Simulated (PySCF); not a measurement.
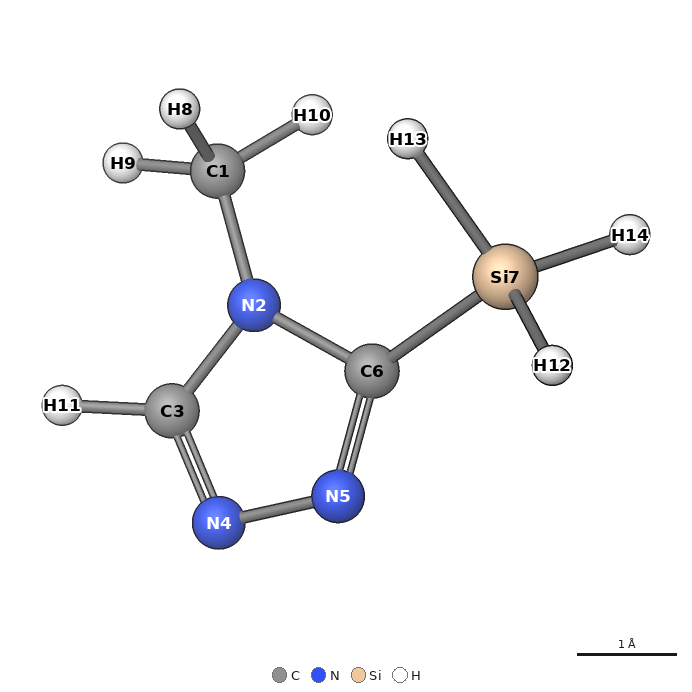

Atoms carry their numbers in the input. Geometry: a distorted geometry made from a computed GFN2-xTB structure, not a minimum.

Give these bond angles: C1–N2–C6, N2–C1–H9, N2–C3–H11, N2–C6–N5, N2–C6–Si7, C3–N2–C6, C3–N4–N5, N4–C3–H11, N4–N5–C6, N5–C6–Si7, C6–Si7–H12, C6–Si7–H13.

```csv
angle,degrees
C1–N2–C6,135.3
N2–C1–H9,112.6
N2–C3–H11,126.2
N2–C6–N5,105.6
N2–C6–Si7,120.5
C3–N2–C6,102.3
C3–N4–N5,106.2
N4–C3–H11,117.4
N4–N5–C6,111.7
N5–C6–Si7,126.0
C6–Si7–H12,109.9
C6–Si7–H13,96.5
```

Cost: the PBE0/pcSseg-1 NMR shielding run behind this (14 atoms in its input) took 60 s of wall time on one thread (processor not recorded).
